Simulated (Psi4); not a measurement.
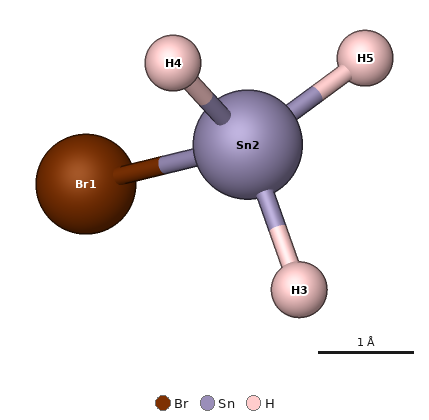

Fig. 1: The structure (ball-and-stick view, seen at a tilt; atoms are numbered from 1 in the order of the input). Sticks mark near contacts. Bond lengths as drawn: Br–Sn 2.48 Å and H–Sn 1.70 Å.

**Energy and gradient calculation, with input and output: SnH3Br**

SnH3Br, computed with B3LYP/def2-SVP, RKS, core potentials def2 (Psi4 1.11).

The geometry comes from this level: PBE0-D4/def2-TZVP.

The input (input.inp):
```
memory 1.6 GB

molecule system {
  0 1
  Br    -2.104000     0.203300     0.802400
  Sn     0.203900    -0.034700    -0.082600
  H      0.154800     0.490800    -1.698800
  H      0.601200    -1.682500     0.049900
  H      1.193900     0.949400     0.887800
  units angstrom
  symmetry c1
}

set basis def2-SVP
set reference rks
set scf_type df
set guess sad

gradient("b3lyp")
```

Run on 1 thread of Intel Xeon (Sapphire Rapids), 16 GiB of memory available, shared host.

Launch command:
```bash
psi4 input.inp input.out -n 1
```

Output:
```
Psi4 1.11 release

gradient() will perform analytic gradient computation.

   => Loading Basis Set <=

    Name: DEF2-SVP
    Role: ORBITAL
    Keyword: BASIS

    !!!  WARNING: ECP capability is in beta. Please check occupations closely.  !!!

         ---------------------------------------------------------
                                   SCF
                              RKS Reference
                        1 Threads,   1525 MiB Core
         ---------------------------------------------------------

  ==> Geometry <==

    Molecular point group: c1
    Full point group: C1

    Geometry (in Angstrom), charge = 0, multiplicity = 1:

       Center              X                  Y                   Z               Mass
    ------------   -----------------  -----------------  -----------------  -----------------
         BR          -1.412223402941     0.145635195467     0.541539667930    78.918337600000
         SN           0.895676597059    -0.092364804533    -0.343460332070   119.902201630000
         H            0.846576597059     0.433135195467    -1.959660332070     1.007825032230
         H            1.292976597059    -1.740164804533    -0.210960332070     1.007825032230
         H            1.885676597059     0.891735195467     0.626939667930     1.007825032230

  Running in c1 symmetry.

  Rotational constants: A =      2.09597  B =      0.05547  C =      0.05547 [cm^-1]
  Rotational constants: A =  62835.65966  B =   1663.02938  C =   1663.02849 [MHz]
  Nuclear repulsion =  201.621427319096540

  Charge       = 0
  Multiplicity = 1
  Electrons    = 60
  Nalpha       = 30
  Nbeta        = 30

  ==> Algorithm <==

  SCF Algorithm Type is DF.
  DIIS enabled.
  MOM disabled.
  Fractional occupation disabled.
  Guess Type is SAD.
  Energy threshold   = 1.00e-08
  Density threshold  = 1.00e-08
  Integral threshold = 1.00e-12

  ==> Primary Basis <==

  Basis Set: DEF2-SVP
    Blend: DEF2-SVP
    Number of shells: 31
    Number of basis functions: 73
    Number of Cartesian functions: 78
    Spherical Harmonics?: true
    Max angular momentum: 2

  Core potential: DEF2-SVP
    Number of shells: 4
    Number of ECP primitives: 18
    Number of ECP core electrons: 28
    Max angular momentum: 3

  ==> DFT Potential <==

   => LibXC <=

    Version 7.1.2

   => Composite Functional: B3LYP <=

    B3LYP Hyb-GGA Exchange-Correlation Functional

    Deriv               =              1
    GGA                 =           TRUE
    Meta                =          FALSE

    Exchange Hybrid     =           TRUE
    MP2 Hybrid          =          FALSE

   => Exchange Functionals <=

    0.0800   Slater exchange
    0.7200         Becke 88

   => Exact (HF) Exchange <=

    0.2000               HF

   => Correlation Functionals <=

    0.1900   Vosko, Wilk & Nusair (VWN5_RPA)
    0.8100   Lee, Yang & Parr

   => LibXC Density Thresholds  <==

    XC_HYB_GGA_XC_B3LYP:  1.00E-15

   => Molecular Quadrature <=

    Radial Scheme          =       TREUTLER
    Pruning Scheme         =           NONE
    Nuclear Scheme         =       TREUTLER

    Blocking Scheme        =         OCTREE
    BS radius alpha        =              1
    Pruning alpha          =              1
    Radial Points          =             75
    Spherical Points       =            302
    Total Points           =         107864
    Total Blocks           =            870
    Max Points             =            256
    Max Functions          =             73
    Weights Tolerance      =       1.00E-15

   => Loading Basis Set <=

    Name: (DEF2-SVP AUX)
    Role: JKFIT
    Keyword: DF_BASIS_SCF

  ==> Integral Setup <==

  DFHelper Memory: AOs need 0.024 GiB; user supplied 0.949 GiB.
  SCF_SUBTYPE=INCORE selected. In-core MEM_DF algorithm will be used.
  Using in-core AOs.

  ==> MemDFJK: Density-Fitted J/K Matrices <==

    J tasked:                   Yes
    K tasked:                   Yes
    wK tasked:                   No
    Memory [MiB]:               971
    Algorithm:                 Core
    Schwarz Cutoff:           1E-12
    Mask sparsity (%):       2.8148
    Fitting Condition:        1E-10

   => Auxiliary Basis Set <=

  Basis Set: (DEF2-SVP AUX)
    Blend: DEF2-UNIVERSAL-JKFIT
    Number of shells: 124
    Number of basis functions: 538
    Number of Cartesian functions: 740
    Spherical Harmonics?: true
    Max angular momentum: 5

  Cached 100.0% of DFT collocation blocks in 0.169 [GiB].

  Minimum eigenvalue in the overlap matrix is 1.6330684125E-02.
  Reciprocal condition number of the overlap matrix is 4.1819269987E-03.
    Using symmetric orthogonalization.

  ==> Pre-Iterations <==

  SCF Guess: Superposition of Atomic Densities via on-the-fly atomic UHF (no occupation information).

   -------------------------
    Irrep   Nso     Nmo
   -------------------------
     A         73      73
   -------------------------
    Total      73      73
   -------------------------

  ==> Iterations <==

                           Total Energy        Delta E     RMS |[F,P]|

   @DF-RKS iter SAD: -2787.29713118278005   -2.78730e+03   0.00000e+00
   @DF-RKS iter   1: -2789.71387224450336   -2.41674e+00   1.89903e-02 DIIS/ADIIS
   @DF-RKS iter   2: -2789.72626936983124   -1.23971e-02   1.85917e-02 DIIS/ADIIS
   @DF-RKS iter   3: -2790.05296102845978   -3.26692e-01   1.24889e-03 DIIS/ADIIS
   @DF-RKS iter   4: -2790.05864951761669   -5.68849e-03   5.04854e-04 DIIS/ADIIS
   @DF-RKS iter   5: -2790.05942115916559   -7.71642e-04   9.08415e-05 DIIS
   @DF-RKS iter   6: -2790.05945082844937   -2.96693e-05   5.73589e-06 DIIS
   @DF-RKS iter   7: -2790.05945094082563   -1.12376e-07   6.70002e-07 DIIS
   @DF-RKS iter   8: -2790.05945094256776   -1.74214e-09   2.80155e-07 DIIS
   @DF-RKS iter   9: -2790.05945094278604   -2.18279e-10   3.97920e-08 DIIS
   @DF-RKS iter  10: -2790.05945094279150   -5.45697e-12   2.85737e-09 DIIS
  Energy and wave function converged.

  ==> Post-Iterations <==

   Electrons on quadrature grid:
      Ntotal   =   60.0000178957 ; deviation = 1.790e-05

    Orbital Energies [Eh]
    ---------------------

    Doubly Occupied:

       1A   -482.772847     2A    -62.454911     3A    -56.286466
       4A    -56.283973     5A    -56.283973     6A     -8.672722
       7A     -6.503646     8A     -6.494518     9A     -6.494518
      10A     -5.129661    11A     -3.473750    12A     -3.468585
      13A     -3.468585    14A     -2.618361    15A     -2.615781
      16A     -2.615781    17A     -2.608596    18A     -2.608560
      19A     -1.057849    20A     -1.054087    21A     -1.054085
      22A     -1.049300    23A     -1.049300    24A     -0.752777
      25A     -0.531843    26A     -0.354876    27A     -0.354860
      28A     -0.341536    29A     -0.282705    30A     -0.282704

    Virtual:

      31A     -0.040183    32A      0.001616    33A      0.033559
      34A      0.033581    35A      0.160637    36A      0.191430
      37A      0.193778    38A      0.193783    39A      0.286017
      40A      0.286019    41A      0.397713    42A      0.424330
      43A      0.424341    44A      0.447043    45A      0.541777
      46A      0.541780    47A      0.576682    48A      0.584927
      49A      0.584928    50A      0.709305    51A      0.709306
      52A      0.713899    53A      0.737711    54A      0.737728
      55A      1.009352    56A      1.346708    57A      1.471137
      58A      1.471148    59A      1.518339    60A      1.628685
      61A      1.628708    62A      1.740000    63A      1.909178
      64A      1.909195    65A      3.423952    66A      3.424046
      67A      3.464169    68A      3.464171    69A      3.607085
      70A     14.826001    71A     14.826019    72A     15.064623
      73A     51.640857

    Final Occupation by Irrep:
              A
    DOCC [    30 ]
    NA   [    30 ]
    NB   [    30 ]

  @DF-RKS Final Energy: -2790.05945094279150

   => Energetics <=

    Nuclear Repulsion Energy =            201.6214273190965400
    One-Electron Energy =               -4362.8030281651317637
    Two-Electron Energy =                1460.1837812120197668
    DFT Exchange-Correlation Energy =     -89.0616313087758584
    Empirical Dispersion Energy =           0.0000000000000000
    VV10 Nonlocal Energy =                  0.0000000000000000
    Total Energy =                      -2790.0594509427915000

Computation Completed

Properties will be evaluated at   0.000000,   0.000000,   0.000000 [a0]

Properties computed using the SCF density matrix

 Multipole Moments:

 ------------------------------------------------------------------------------------
     Multipole            Electronic (a.u.)      Nuclear  (a.u.)        Total (a.u.)
 ------------------------------------------------------------------------------------

 L = 1.  Multiply by 2.5417464519 to convert [e a0] to [Debye]
 Dipole X            :         49.3906104          -48.5616229            0.8289875
 Dipole Y            :         -5.0929947            5.0076074           -0.0853872
 Dipole Z            :        -18.9393113           18.6215126           -0.3177987
 Magnitude           :                                                    0.8919121

 ------------------------------------------------------------------------------------

	total time  =          3 seconds =       0.05 minutes

         ------------------------------------------------------------
                                   SCF GRAD
         ------------------------------------------------------------

  ==> Geometry <==

    Molecular point group: c1
    Full point group: C1

    Geometry (in Angstrom), charge = 0, multiplicity = 1:

       Center              X                  Y                   Z               Mass
    ------------   -----------------  -----------------  -----------------  -----------------
         BR          -1.412223402941     0.145635195467     0.541539667930    78.918337600000
         SN           0.895676597059    -0.092364804533    -0.343460332070   119.902201630000
         H            0.846576597059     0.433135195467    -1.959660332070     1.007825032230
         H            1.292976597059    -1.740164804533    -0.210960332070     1.007825032230
         H            1.885676597059     0.891735195467     0.626939667930     1.007825032230

  Nuclear repulsion =  201.621427319096540

  ==> Basis Set <==

  Basis Set: DEF2-SVP
    Blend: DEF2-SVP
    Number of shells: 31
    Number of basis functions: 73
    Number of Cartesian functions: 78
    Spherical Harmonics?: true
    Max angular momentum: 2

  Core potential: DEF2-SVP
    Number of shells: 4
    Number of ECP primitives: 18
    Number of ECP core electrons: 28
    Max angular momentum: 3

  ==> DFJKGrad: Density-Fitted SCF Gradients <==

    Gradient:                    1
    J tasked:                  Yes
    K tasked:                  Yes
    wK tasked:                  No
    Integrals threads:           1
    Memory [MiB]:             1144
    Schwarz Cutoff:          1E-12
    Fitting Condition:       1E-10

   => Auxiliary Basis Set <=

  Basis Set: (DEF2-SVP AUX)
    Blend: DEF2-UNIVERSAL-JKFIT
    Number of shells: 124
    Number of basis functions: 538
    Number of Cartesian functions: 740
    Spherical Harmonics?: true
    Max angular momentum: 5

  ==> DFT Potential <==

   => LibXC <=

    Version 7.1.2

   => Composite Functional: B3LYP <=

    B3LYP Hyb-GGA Exchange-Correlation Functional

    Deriv               =              1
    GGA                 =           TRUE
    Meta                =          FALSE

    Exchange Hybrid     =           TRUE
    MP2 Hybrid          =          FALSE

   => Exchange Functionals <=

    0.0800   Slater exchange
    0.7200         Becke 88

   => Exact (HF) Exchange <=

    0.2000               HF

   => Correlation Functionals <=

    0.1900   Vosko, Wilk & Nusair (VWN5_RPA)
    0.8100   Lee, Yang & Parr

   => LibXC Density Thresholds  <==

    XC_HYB_GGA_XC_B3LYP:  1.00E-15

   => Molecular Quadrature <=

    Radial Scheme          =       TREUTLER
    Pruning Scheme         =           NONE
    Nuclear Scheme         =       TREUTLER

    Blocking Scheme        =         OCTREE
    BS radius alpha        =              1
    Pruning alpha          =              1
    Radial Points          =             75
    Spherical Points       =            302
    Total Points           =         107864
    Total Blocks           =            870
    Max Points             =            256
    Max Functions          =             73
    Weights Tolerance      =       1.00E-15

  -Total Gradient:
     Atom            X                  Y                   Z
    ------   -----------------  -----------------  -----------------
       1        0.009795074148    -0.001010583202    -0.003755020762
       2       -0.005249325592     0.000564718112     0.002040508464
       3       -0.000415215265    -0.001114741467     0.003792976925
       4       -0.001410698369     0.003716037356    -0.000088392536
       5       -0.002743416389    -0.002156083486    -0.001971091248

	total time  =          2 seconds =       0.03 minutes

    Psi4 run time: 0:00:05.12
```

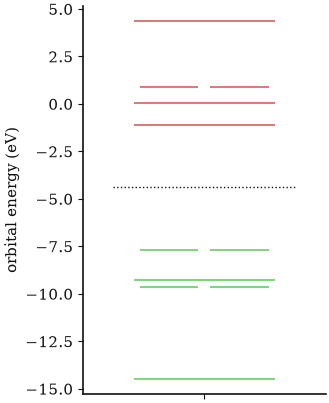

Fig. 2: Orbital energies near the frontier; the dotted line parts filled from empty levels, and levels within 0.02 eV of each other stand side by side. Highest filled −7.69 eV, lowest empty −1.09 eV, 6.60 eV apart.

Summary:

```csv
quantity,value
outcome,converged
total energy,−2790.059451 hartree
basis functions,73
largest force,0.542 eV/Å
HOMO,−7.69 eV
LUMO,−1.09 eV
dipole moment,2.27 D
wall time,6.6 s
peak memory,0.41 GiB
```
